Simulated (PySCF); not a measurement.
## Electronic structure of C₅H₅F₂O (SMILES FC(F)C1=[C]CCO1) (doublet) in real space

The calculation's input:

```
{"job": {"kind": "epr", "basis": "pcH-1"}, "charge": 0, "multiplicity": 2}
F      2.754714    -0.689969     0.948334
C      2.185040     0.105343     0.008917
F      2.745658    -0.257255    -1.171440
C      0.701298    -0.060873    -0.018469
C     -0.063460    -1.109912    -0.236288
C     -1.508520    -0.808944    -0.164512
C     -1.432595     0.710884     0.156511
O     -0.044290     1.080830     0.227435
H      2.464697     1.147944     0.221047
H     -2.014749    -1.008701    -1.109183
H     -2.005280    -1.374607     0.623905
H     -1.888893     0.948680     1.120253
H     -1.898007     1.317066    -0.624237
```

Command:

```sh
OMP_NUM_THREADS=1 python probes_run.py task.json out
```

Geometry: GFN2-xTB.

Level of theory: UKS B3LYP, pcH-1 on C F H O, non-relativistic, mean-field spin-orbit, GIAO (PySCF).

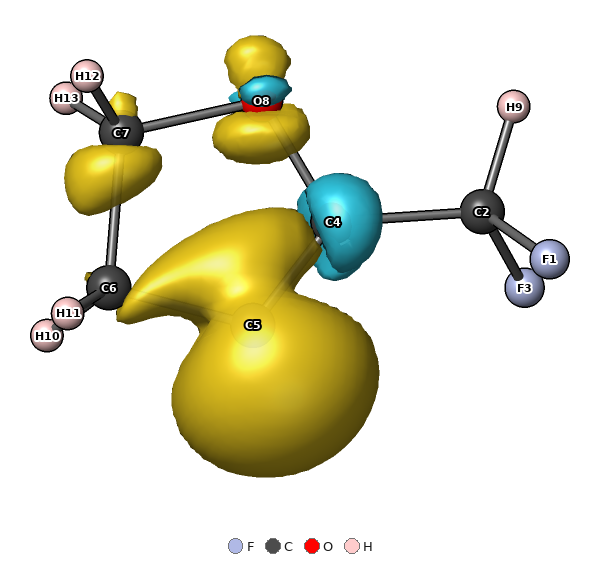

Figure 1. Isosurfaces of the spin density (α minus β) at +0.03 (yellow) and −0.03 e/Å³ (cyan), seen at a tilt.

**Describe the spin distribution.**

The unpaired spin (1 electron) lies mostly on C5 (about 0.8), in electrons by Hirshfeld's partition.

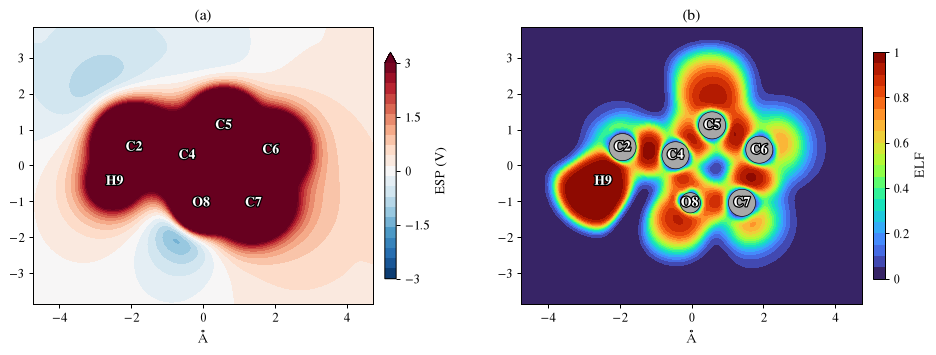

Figure 2. (a) molecular electrostatic potential; (b) electron localisation function on the plane of atoms C4, C5 and C6. Grey discs cover the atomic cores in the ELF map.

**Read the bonding off the picture.**

Atoms in the plane: C, O and H.
C–C (1.32 Å): the ELF peaks at about 0.90 between the atoms (a short, multiple covalent bond).
C–O (1.39 Å): the ELF peaks at about 0.85 between the atoms, as expected for a shared but strongly polarised pair.
C–H (1.10 Å): the ELF climbs to about 1 towards the hydrogen, as it does in any bond to H; a covalent bond by its length.
C–O (1.44 Å): the ELF peaks at about 0.90 between the atoms; a shared but strongly polarised pair.
C–C (1.48 Å): the ELF peaks at about 0.95 between the atoms: localised, covalent bonding.
The ELF also peaks beside O8 and C5, away from the bonds: non-bonding electrons, paired or unpaired.
In this plane, outside the dense part of the molecule, the potential is most negative (−1.3 V) near O8.

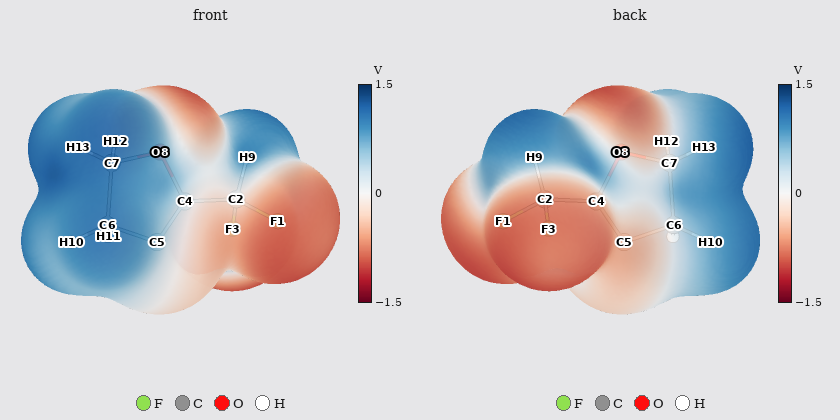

Figure 3. The electrostatic potential painted on the density surface at 0.002 e/bohr³, seen from the front and from behind; red is negative and blue positive.

**Where is the surface potential most negative and most positive?**

The most negative region (about −1.0 V) lies over F1, F3 and O8, the most positive (about +1.2 V) over C6, C7, H12 and H13.

The PySCF run behind this (13 atoms in its input) took 51 s on one thread of Arm Neoverse V2, with a peak memory of 0.99 GiB. The host was shared, so the time is rough.
